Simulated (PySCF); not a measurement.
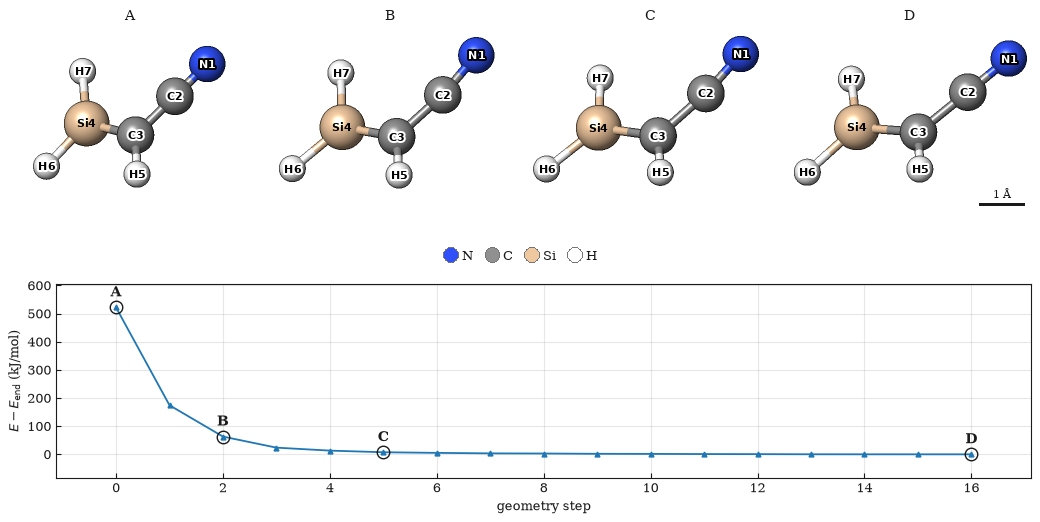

Frames of a relaxation of C₂H₃NSi, marked on the history of the run. Style: ball-and-stick. Shown from a free direction.

It is one of the separated reactants of a reaction.

Method: RKS PBE-D4/def2-SVP, density fitting in PySCF. 

Q: What happens along the run?

A: The largest move after the best rigid fit is that of N1, 0.55 Å. Largest moves by element: N 0.55 Å, H 0.49 Å, C 0.32 Å, Si 0.24 Å. Near-neighbour distances that change, for instance: C2–Si4 2.229 → 2.797 Å, C3–Si4 1.498 → 1.741 Å, C2–C3 1.238 → 1.413 Å, Si4–H6 1.320 → 1.491 Å. Among the angles between lasting bonds that change: C2–C3–Si4 108.8° → 124.6°, C3–Si4–H6 105.3° → 120.1°, H6–Si4–H7 126.3° → 117.5°. The energy falls by 522.0 kJ/mol in 16 geometry steps. The run took 110 s on 2 threads of Oxide Virtual Turin-like (shared host). From step 0 to 2: H6 moves most (0.37 Å), energy −459.0 kJ/mol. From step 2 to 5: H6 moves most (0.15 Å), energy −55.6 kJ/mol. From step 5 to 16: N1 moves most (0.29 Å), energy −7.41 kJ/mol.
